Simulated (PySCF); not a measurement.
# Atomic calculation, with input and output: Ra

Ra, configuration 1s2 2s2 2p6 3s2 3p6 3d10 4s2 4p6 4d10 4f14 5s2 5p6 5d10 6s2 6p6 6d2, multiplicity 3. Computed at this level: unrestricted TPSS, aug-cc-pwCVTZ-X2C, spin-free X2C-1e, Gaussian nucleus (PySCF).

### The input
```python
from pyscf import gto, scf, dft, mp, cc
import basis_set_exchange as bse
mol = gto.M(atom="Ra 0 0 0", charge=0, spin=2, symmetry="D2h",
            basis=gto.basis.parse(bse.get_basis("aug-cc-pwCVTZ-X2C", elements=["Ra"], fmt="nwchem")),
            nucmod="G")
mf = dft.UKS(mol, xc="TPSS").sfx2c1e()
mf.irrep_nelec = {'Ag': (13, 12), 'B1g': (4, 3), 'B2g': (3, 3), 'B3g': (3, 3), 'Au': (1, 1), 'B1u': (7, 7), 'B2u': (7, 7), 'B3u': (7, 7)}
mf.kernel()
```

The script is an equivalent of what the driver set up; the driver started from orbitals of its own, so the log can be shorter than this script's would be, and it computed the properties (radii, ⟨L²⟩, response) afterwards. It held the occupations shell by shell, which the script's counts by irreducible representation don't always enforce.

Hardware: 1 CPU thread, shared host.

### Log (extracts)
```
damping factor = 0
level_shift factor = 0
DIIS = <class 'pyscf.scf.diis.CDIIS'>
diis_start_cycle = 1
diis_space = 10
diis_damp = 0
SCF conv_tol = 1e-09
SCF conv_tol_grad = None
number electrons alpha = 45  beta = 43
XC functionals = TPSS
    J. Tao, J. P. Perdew, V. N. Staroverov, and G. E. Scuseria.,  Phys. Rev. Lett. 91, 146401 (2003)
    J. P. Perdew, J. Tao, V. N. Staroverov, and G. E. Scuseria.,  J. Chem. Phys. 120, 6898 (2004)
    J. Tao, J. P. Perdew, V. N. Staroverov, and G. E. Scuseria.,  Phys. Rev. Lett. 91, 146401 (2003)
    J. P. Perdew, J. Tao, V. N. Staroverov, and G. E. Scuseria.,  J. Chem. Phys. 120, 6898 (2004)
cycle= 1 E= -24977.555498026  delta_E= -0.00876  |g|= 0.0371  |ddm|= 0.785
cycle= 2 E= -24977.5554974791  delta_E= 5.47e-07  |g|= 0.039  |ddm|= 0.536
cycle= 3 E= -24977.5564966856  delta_E= -0.000999  |g|= 0.00487  |ddm|= 0.234
cycle= 4 E= -24977.5564988493  delta_E= -2.16e-06  |g|= 0.000694  |ddm|= 0.0149
cycle= 5 E= -24977.5564995034  delta_E= -6.54e-07  |g|= 3.81e-05  |ddm|= 0.00859
cycle= 6 E= -24977.5564995057  delta_E= -2.3e-09  |g|= 3.5e-06  |ddm|= 0.000371
cycle= 7 E= -24977.5564995057  delta_E= -1.46e-11  |g|= 2.73e-07  |ddm|= 5.69e-05
converged SCF energy = -24977.5564995057  <S^2> = 2.0013612  2S+1 = 3.0009073
```

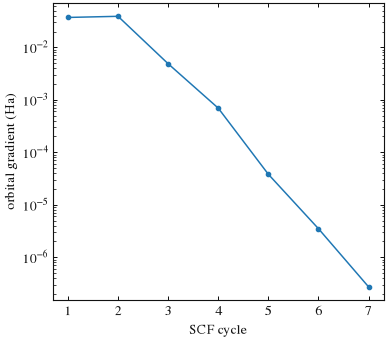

**Figure 1.** Convergence: orbital gradient against the SCF cycle. The residual falls almost steadily, with no more than small rises or pauses. It goes from 0.037 to 2.7×10⁻⁷ in 7 steps.

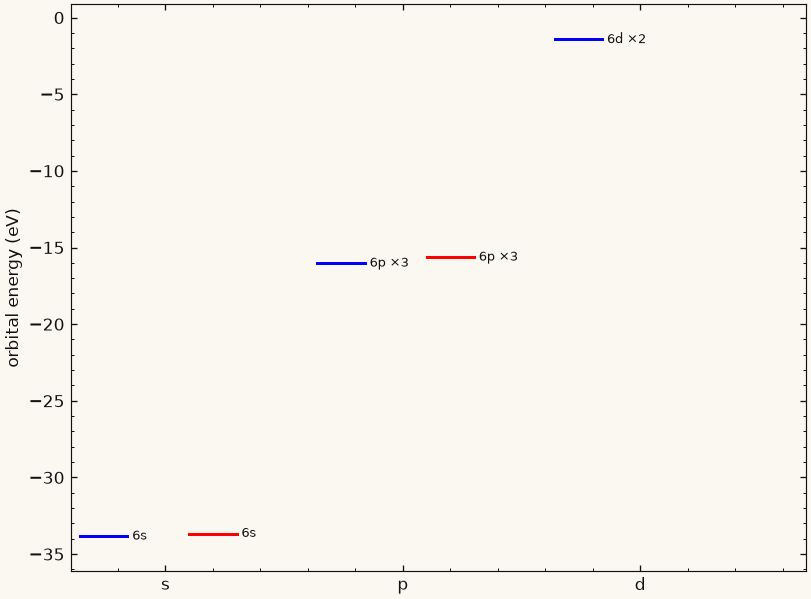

**Figure 2.** Orbital energies of the mean field, from the top down to −33.8 eV, by angular momentum, α spin at the left of each column and β at the right; ×n counts the orbitals under one label. Empty levels that the record names by l alone aren't drawn. The highest filled orbital is 6d α at −1.41 eV, the lowest empty one s α at −2.88 eV.

### Key numbers

```
      quantity                    value
       outcome                converged
  total energy      −24977.5565 hartree
          ⟨S²⟩                    2.001
          ⟨L²⟩                    12.01
SCF iterations                        7
      CPU time  9.1 s (integrals apart)
```

### Notes

The driver held the occupations shell by shell, and empty s levels lie below the filled 6d. The script shown fixes the counts by irreducible representation only, so by itself it can fall to another configuration. This is not the ground configuration of the species.
